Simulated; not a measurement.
# Nudged elastic band of SiH₄OF

The run: nudged elastic band of SiH₄OF, multiplicity 2. Method and program: UHF/def2-SVP.

It belongs to a series of runs on one base structure; here: band between the two ends. Figures and captions count atoms from 1; the log counts them from 0 in places.

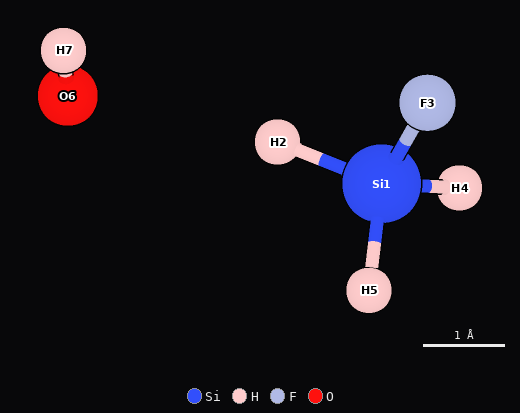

*The starting structure (ball-and-stick view, seen at a tilt; atoms are numbered from 1 in the order of the input).*

The input
```yaml
crystal:
  periodic: [false, false, false]
  atoms:
    - { symbol: Si, position_ang: [-0.011022, 0.010162, -0.304813] }
    - { symbol: H, position_ang: [-0.03259, -0.121775, 1.161777] }
    - { symbol: F, position_ang: [1.51835, -0.132024, -0.796612] }
    - { symbol: H, position_ang: [-0.507636, 1.3339, -0.720625] }
    - { symbol: H, position_ang: [-0.797991, -1.063855, -0.937702] }
    - { symbol: O, position_ang: [-0.717854, -0.222392, 4.099675] }
    - { symbol: H, position_ang: [0.158344, -0.605116, 4.083501] }
magnetization:
  spin_polarized: true
  initial_magnetization: 1
basis:
  gaussian: { orbitals: def2-SVP }
hamiltonian:
  xc: hf
neb:
  order_check: false
  images: 5
  f_tol: 0.03
  max_iterations: 60
  final_atoms:
    - { symbol: Si, position_ang: [0.44572219, -0.11114197, -0.23006743] }
    - { symbol: H, position_ang: [-0.23074829, 0.61872967, 3.12964586] }
    - { symbol: F, position_ang: [0.95389794, -0.13836686, -1.77427452] }
    - { symbol: H, position_ang: [-0.34978278, 1.12287468, -0.07033444] }
    - { symbol: H, position_ang: [-0.35823345, -1.33472519, -0.03303894] }
    - { symbol: O, position_ang: [-0.37699172, -0.08874505, 2.51951615] }
    - { symbol: H, position_ang: [-0.47426287, -0.86972529, 3.04375432] }
  initial_path:
    images:
      - { positions_ang: [[-0.011022, 0.010162, -0.304813], [-0.03259, -0.121775, 1.161777], [1.51835, -0.132024, -0.796612], [-0.507636, 1.3339, -0.720625], [-0.797991, -1.063855, -0.937702], [-0.717854, -0.222392, 4.099675], [0.158344, -0.605116, 4.083501]] }
      - { positions_ang: [[-0.01028154, 0.00642907, -0.2034106], [-0.01576891, -0.08275252, 1.3442454], [1.5056084, -0.11398059, -0.71559624], [-0.552112, 1.29778768, -0.63853965], [-0.78701865, -1.09390522, -0.78431567], [-0.46580013, -0.15076788, 3.7394566], [-0.06502618, -0.66391053, 3.84336116]] }
      - { positions_ang: [[-0.00954107, 0.00269614, -0.1020082], [0.00105217, -0.04373003, 1.5267138], [1.4928668, -0.09593719, -0.63458048], [-0.596588, 1.26167537, -0.5564543], [-0.77604629, -1.12395545, -0.63092934], [-0.21374625, -0.07914377, 3.3792382], [-0.28839636, -0.72270507, 3.60322131]] }
      - { positions_ang: [[-0.00880061, -0.0010368, -0.0006058], [0.01787326, -0.00470755, 1.70918221], [1.4801252, -0.07789378, -0.55356472], [-0.641064, 1.22556305, -0.47436894], [-0.76507394, -1.15400567, -0.47754302], [0.03830762, -0.00751965, 3.0190198], [-0.51176653, -0.7814996, 3.36308147]] }
      - { positions_ang: [[0.14270699, -0.03773852, -0.07709301], [-0.06500059, 0.20310486, 2.18267009], [1.30471611, -0.09805147, -0.96046799], [-0.54397026, 1.19133359, -0.33969078], [-0.62946044, -1.21424551, -0.32937499], [-0.10012549, -0.03459478, 2.85251859], [-0.49926531, -0.81090817, 3.25663909]] }
      - { positions_ang: [[0.29421459, -0.07444025, -0.15358022], [-0.14787444, 0.41091727, 2.65615798], [1.12930702, -0.11820916, -1.36737126], [-0.44687652, 1.15710414, -0.20501261], [-0.49384695, -1.27448535, -0.18120696], [-0.23855861, -0.06166991, 2.68601737], [-0.48676409, -0.84031673, 3.1501967]] }
      - { positions_ang: [[0.44572219, -0.11114197, -0.23006743], [-0.23074829, 0.61872967, 3.12964586], [0.95389794, -0.13836686, -1.77427452], [-0.34978278, 1.12287468, -0.07033444], [-0.35823345, -1.33472519, -0.03303894], [-0.37699172, -0.08874505, 2.51951615], [-0.47426287, -0.86972529, 3.04375432]] }
```

Launched with:
```bash
dft run input.yaml --threads 1 --pin off --max-ram 2048MiB --backend cpu --events-out ev --progress --plain --runs-dir out
```

Output
```
Engine: dft, x86_64-unknown-linux-gnu
Functional definition: HF
  exchange = exact_x
  correlation = 0
668 factors; integrals over basis functions are off by at most 6.7e-4 eV
mean field evaluation 1: about -12648.5199 eV, gradient 3.6e1 eV
mean field evaluation 2: about -12648.5349 eV, gradient 3.6e1 eV
mean field evaluation 4: about -12661.2931 eV, gradient 1.0e1 eV
mean field evaluation 8: about -12661.9343 eV, gradient 3.2e-1 eV
mean field evaluation 16: about -12661.9360 eV, gradient 6.5e-3 eV
mean field evaluation 32: about -12661.9522 eV, gradient 3.3e-2 eV
mean field evaluation 64: about -12661.9359 eV, gradient 1.3e-1 eV
mean field evaluation 96: about -12661.9397 eV, gradient 2.0e-1 eV
mean field evaluation 128: about -12661.8673 eV, gradient 2.6e0 eV
mean field evaluation 160: about -12656.3220 eV, gradient 8.2e0 eV
mean field evaluation 192: about -12661.9397 eV, gradient 2.0e-1 eV
mean field evaluation 224: about -12661.9507 eV, gradient 1.4e-1 eV
mean field -12661.95275355 eV, -465.3181811132 hartree, gradient 1.6e-8 eV, S^2 0.754763; 3 other end points of the search recorded, 0 dependent functions left out
the calculation of the forces begins
reference -12661.95275355 eV, -465.3181811132 hartree; 18, 17 occupied and 48, 49 virtual orbitals, 668 factors
671 factors; integrals over basis functions are off by at most 9.9e-4 eV
mean field -12662.38700048 eV, -465.3341393935 hartree, gradient 7.4e-5 eV, S^2 0.752355; 0 other end points of the search recorded, 0 dependent functions left out
[... from here on the field's lines of each further geometry are left out, up to the last ...]
NEB iter   1: max|band force component| = 1.932e2 eV/Å  barrier→ = 25.7278 eV  barrier← = 26.1620 eV  Δτ_max = 0.2000 Å  (1060 SCF iters)
NEB iter   2: max|band force component| = 1.581e1 eV/Å  barrier→ = 2.0636 eV  barrier← = 2.4979 eV  Δτ_max = 0.2000 Å  (298 SCF iters)
NEB iter   3: max|band force component| = 8.843e0 eV/Å  barrier→ = 1.2215 eV  barrier← = 1.6558 eV  Δτ_max = 0.2000 Å  (477 SCF iters)
NEB iter   4: max|band force component| = 6.021e0 eV/Å  barrier→ = 1.5180 eV  barrier← = 1.9522 eV  Δτ_max = 0.1900 Å  (310 SCF iters)
NEB iter   5: max|band force component| = 3.494e0 eV/Å  barrier→ = 1.5569 eV  barrier← = 1.9912 eV  Δτ_max = 0.2000 Å  (328 SCF iters)
NEB iter   6: max|band force component| = 5.322e0 eV/Å  barrier→ = 1.4014 eV  barrier← = 1.8357 eV  Δτ_max = 0.1012 Å  (342 SCF iters)
NEB iter   7: max|band force component| = 4.995e0 eV/Å  barrier→ = 1.0933 eV  barrier← = 1.5275 eV  Δτ_max = 0.0501 Å  (307 SCF iters)
NEB iter   8: max|band force component| = 4.346e0 eV/Å  barrier→ = 0.7622 eV  barrier← = 1.1965 eV  Δτ_max = 0.0501 Å  (274 SCF iters)
NEB iter   9: max|band force component| = 3.307e0 eV/Å  barrier→ = 0.3917 eV  barrier← = 0.8260 eV  Δτ_max = 0.0509 Å  (272 SCF iters)
NEB iter  10: max|band force component| = 1.977e0 eV/Å  barrier→ = 0.1116 eV  barrier← = 0.5458 eV  Δτ_max = 0.1007 Å  (299 SCF iters)
NEB iter  11: max|band force component| = 7.167e-1 eV/Å  barrier→ = 0.0833 eV  barrier← = 0.5176 eV  Δτ_max = 0.1989 Å  (306 SCF iters)
NEB iter  12: max|band force component| = 1.853e0 eV/Å  barrier→ = 0.1899 eV  barrier← = 0.6242 eV  Δτ_max = 0.1002 Å  (326 SCF iters)
NEB iter  13: max|band force component| = 4.149e0 eV/Å  barrier→ = 0.3376 eV  barrier← = 0.7719 eV  CI = image 3  Δτ_max = 0.2000 Å  (315 SCF iters)
NEB iter  14: max|band force component| = 3.746e0 eV/Å  barrier→ = 0.6405 eV  barrier← = 1.0747 eV  CI = image 3  Δτ_max = 0.1959 Å  (326 SCF iters)
NEB iter  15: max|band force component| = 3.085e0 eV/Å  barrier→ = 0.7112 eV  barrier← = 1.1455 eV  CI = image 3  Δτ_max = 0.2000 Å  (316 SCF iters)
NEB iter  16: max|band force component| = 1.890e0 eV/Å  barrier→ = 1.0297 eV  barrier← = 1.4640 eV  CI = image 3  Δτ_max = 0.1949 Å  (311 SCF iters)
NEB iter  17: max|band force component| = 2.085e0 eV/Å  barrier→ = 0.9954 eV  barrier← = 1.4297 eV  CI = image 3  Δτ_max = 0.1879 Å  (286 SCF iters)
NEB iter  18: max|band force component| = 8.841e-1 eV/Å  barrier→ = 1.1215 eV  barrier← = 1.5558 eV  CI = image 3  Δτ_max = 0.1703 Å  (336 SCF iters)
NEB iter  19: max|band force component| = 6.591e-1 eV/Å  barrier→ = 1.0754 eV  barrier← = 1.5096 eV  CI = image 3  Δτ_max = 0.1456 Å  (289 SCF iters)
NEB iter  20: max|band force component| = 4.822e-1 eV/Å  barrier→ = 1.0447 eV  barrier← = 1.4790 eV  CI = image 3  Δτ_max = 0.0920 Å  (287 SCF iters)
NEB iter  21: max|band force component| = 2.235e-1 eV/Å  barrier→ = 1.0430 eV  barrier← = 1.4773 eV  CI = image 3  Δτ_max = 0.0841 Å  (290 SCF iters)
NEB iter  22: max|band force component| = 1.516e-1 eV/Å  barrier→ = 1.0398 eV  barrier← = 1.4740 eV  CI = image 3  Δτ_max = 0.1921 Å  (293 SCF iters)
NEB iter  23: max|band force component| = 2.455e-1 eV/Å  barrier→ = 1.0324 eV  barrier← = 1.4667 eV  CI = image 3  Δτ_max = 0.1004 Å  (281 SCF iters)
NEB iter  24: max|band force component| = 1.477e-1 eV/Å  barrier→ = 1.0301 eV  barrier← = 1.4644 eV  CI = image 3  Δτ_max = 0.1002 Å  (289 SCF iters)
NEB iter  25: max|band force component| = 1.223e-1 eV/Å  barrier→ = 1.0288 eV  barrier← = 1.4630 eV  CI = image 3  Δτ_max = 0.0665 Å  (282 SCF iters)
NEB iter  26: max|band force component| = 9.503e-2 eV/Å  barrier→ = 1.0281 eV  barrier← = 1.4623 eV  CI = image 3  Δτ_max = 0.1007 Å  (288 SCF iters)
NEB iter  27: max|band force component| = 1.364e-1 eV/Å  barrier→ = 1.0267 eV  barrier← = 1.4610 eV  CI = image 3  Δτ_max = 0.0501 Å  (282 SCF iters)
NEB iter  28: max|band force component| = 1.439e-1 eV/Å  barrier→ = 1.0256 eV  barrier← = 1.4599 eV  CI = image 3  Δτ_max = 0.0250 Å  (295 SCF iters)
NEB iter  29: max|band force component| = 8.465e-2 eV/Å  barrier→ = 1.0250 eV  barrier← = 1.4592 eV  CI = image 3  Δτ_max = 0.0250 Å  (292 SCF iters)
NEB iter  30: max|band force component| = 6.801e-2 eV/Å  barrier→ = 1.0243 eV  barrier← = 1.4585 eV  CI = image 3  Δτ_max = 0.0250 Å  (298 SCF iters)
NEB iter  31: max|band force component| = 4.841e-2 eV/Å  barrier→ = 1.0236 eV  barrier← = 1.4578 eV  CI = image 3  Δτ_max = 0.0250 Å  (298 SCF iters)
the calculation of the forces begins
reference -12662.28523523 eV, -465.3303995896 hartree; 18, 17 occupied and 48, 49 virtual orbitals, 670 factors
670 factors; integrals over basis functions are off by at most 1.4e-3 eV
mean field evaluation 2656: about -12660.9172 eV, gradient 5.8e-1 eV
mean field -12660.92997832 eV, -465.2805948168 hartree, gradient 5.9e-5 eV, S^2 0.788921; 1 other end points of the search recorded, 0 dependent functions left out
the calculation of the forces begins
reference -12660.92997832 eV, -465.2805948168 hartree; 18, 17 occupied and 48, 49 virtual orbitals, 670 factors
NEB iter  32: max|band force component| = 2.744e-2 eV/Å  barrier→ = 1.0228 eV  barrier← = 1.4570 eV  CI = image 3  Δτ_max = 0.0000 Å  (925 SCF iters)
```

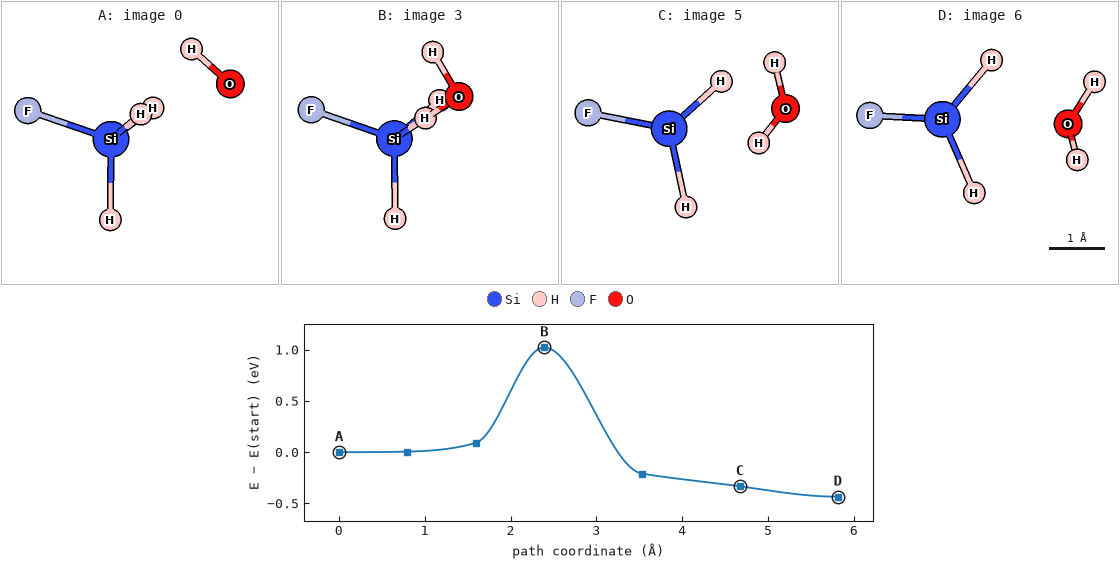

*Images of the last band (counted from 0; ball-and-stick, seen at a tilt) above the energy along the path; the line is a cubic interpolation that uses the forces.*

The highest image is number 3, 1.023 eV above the start and 1.457 eV above the end (the climbing image); the end lies 0.434 eV below the start. The path is 5.81 Å long. The band converged in 32 iterations.

```
Total energy: -12660.92997832 eV, -465.2805948168 hartree
Atom 0 at    -0.069670    -0.005821     0.059809 Å, force    -0.000808     0.009602    -0.001037 eV/Å
Atom 1 at    -0.194218     0.066329     1.720255 Å, force    -0.032067    -0.018566     0.021784 eV/Å
Atom 2 at     1.470860    -0.260888    -0.341461 Å, force     0.004609    -0.004469     0.008685 eV/Å
Atom 3 at    -0.507100     1.271142    -0.531951 Å, force     0.002825     0.001117    -0.000750 eV/Å
Atom 4 at    -0.869709    -1.142085    -0.430359 Å, force    -0.000116    -0.001610    -0.006437 eV/Å
Atom 5 at    -0.458016    -0.060429     2.938812 Å, force     0.013568     0.012867    -0.014849 eV/Å
Atom 6 at     0.237453    -0.669348     3.170096 Å, force     0.011990     0.001059    -0.007396 eV/Å
Dipole moment:    -0.044191    -0.142845    -0.067126 e Å
this run last wrote the band of iteration 32 to [file]
```

The last band as extended XYZ (Å, eV, eV/Å)
```
7
Properties=species:S:1:pos:R:3:forces:R:3 image=0 energy=-12661.95275
Si   -0.0110    0.0102   -0.3048   -0.0029  -0.0017   0.0010
H    -0.0326   -0.1218    1.1618   -0.0004  -0.0010  -0.0006
F     1.5184   -0.1320   -0.7966    0.0018  -0.0006  -0.0007
H    -0.5076    1.3339   -0.7206    0.0009   0.0007   0.0003
H    -0.7980   -1.0639   -0.9377    0.0002   0.0018  -0.0001
O    -0.7179   -0.2224    4.0997    0.0047  -0.0057  -0.0007
H     0.1583   -0.6051    4.0835   -0.0043   0.0064   0.0008
7
Properties=species:S:1:pos:R:3:forces:R:3 image=1 energy=-12661.94729
Si    0.0251    0.0553   -0.1918    0.0020   0.0055  -0.0053
H     0.2117    0.2090    1.2594    0.0072   0.0000  -0.0063
F     1.4643   -0.2704   -0.8423    0.0001  -0.0002  -0.0150
H    -0.4813    1.3036   -0.7894    0.0011  -0.0014  -0.0039
H    -0.8780   -1.0712   -0.4863   -0.0002   0.0003  -0.0033
O    -0.8338   -0.4191    3.8462   -0.0101  -0.0082   0.0173
H     0.1016   -0.6084    3.7893   -0.0001   0.0040   0.0166
7
Properties=species:S:1:pos:R:3:forces:R:3 image=2 energy=-12661.86235
Si   -0.0530    0.0474   -0.0544    0.0241   0.0200  -0.0406
H    -0.0502    0.2039    1.4042    0.0298   0.0459  -0.1120
F     1.4527   -0.3213   -0.4995   -0.0113   0.0001  -0.0459
H    -0.4434    1.3122   -0.6982    0.0040  -0.0007  -0.0607
H    -0.9377   -1.0568   -0.4646   -0.0014   0.0046  -0.0122
O    -0.5833   -0.2447    3.5070   -0.0629  -0.0529   0.1945
H     0.2245   -0.7418    3.3908    0.0176  -0.0170   0.0769
7
Properties=species:S:1:pos:R:3:forces:R:3 image=3 energy=-12660.92998
Si   -0.0697   -0.0058    0.0598   -0.0008   0.0096  -0.0010
H    -0.1942    0.0663    1.7203   -0.0321  -0.0186   0.0218
F     1.4709   -0.2609   -0.3415    0.0046  -0.0045   0.0087
H    -0.5071    1.2711   -0.5320    0.0028   0.0011  -0.0008
H    -0.8697   -1.1421   -0.4304   -0.0001  -0.0016  -0.0064
O    -0.4580   -0.0604    2.9388    0.0136   0.0129  -0.0148
H     0.2375   -0.6693    3.1701    0.0120   0.0011  -0.0074
7
Properties=species:S:1:pos:R:3:forces:R:3 image=4 energy=-12662.16140
Si   -0.0410    0.0741   -0.2463   -0.0029   0.0135  -0.0537
H    -0.0971    0.3354    2.5279    0.0080   0.0498   0.1519
F     1.4591   -0.2968   -0.7176    0.0125  -0.0043  -0.0643
H    -0.4752    1.3034   -0.9397   -0.0004  -0.0009  -0.0866
H    -0.9226   -1.0737   -0.5336    0.0037   0.0022  -0.0201
O    -0.4995   -0.2660    3.1353   -0.0190  -0.0372   0.0331
H     0.1859   -0.8774    3.3591   -0.0019  -0.0230   0.0397
7
Properties=species:S:1:pos:R:3:forces:R:3 image=5 energy=-12662.28523
Si    0.2166   -0.0544   -0.2694    0.0075  -0.0077   0.0174
H    -0.1103    0.5796    3.0385   -0.0010   0.0319   0.0650
F     1.3595   -0.2210   -1.4045    0.0086  -0.0006  -0.1042
H    -0.4951    1.2194   -0.5272    0.0055  -0.0133   0.0485
H    -0.7076   -1.2017   -0.3819    0.0223  -0.0120   0.0186
O    -0.5942   -0.2170    2.8817   -0.0167   0.0085  -0.0338
H    -0.0593   -0.9060    3.2480   -0.0261  -0.0067  -0.0115
7
Properties=species:S:1:pos:R:3:forces:R:3 image=6 energy=-12662.38700
Si    0.4457   -0.1111   -0.2301    0.0029  -0.0005   0.0041
H    -0.2307    0.6187    3.1296   -0.0019  -0.0004  -0.0018
F     0.9539   -0.1384   -1.7743   -0.0032   0.0017   0.0009
H    -0.3498    1.1229   -0.0703    0.0019  -0.0019  -0.0033
H    -0.3582   -1.3347   -0.0330   -0.0014   0.0009  -0.0018
O    -0.3770   -0.0887    2.5195    0.0003  -0.0007   0.0021
H    -0.4743   -0.8697    3.0438    0.0015   0.0010  -0.0002
```

Summary

```csv
quantity,value
outcome,converged
"highest image above the start",1.023 eV
"highest image above the end",1.457 eV
hardware,"1 thread of Intel Xeon (Granite Rapids), 32 GiB of memory available, shared host"
wall time,1.9 min
peak memory,0.17 GiB
```

Whether the highest image is a saddle point, and of what order, was not checked.
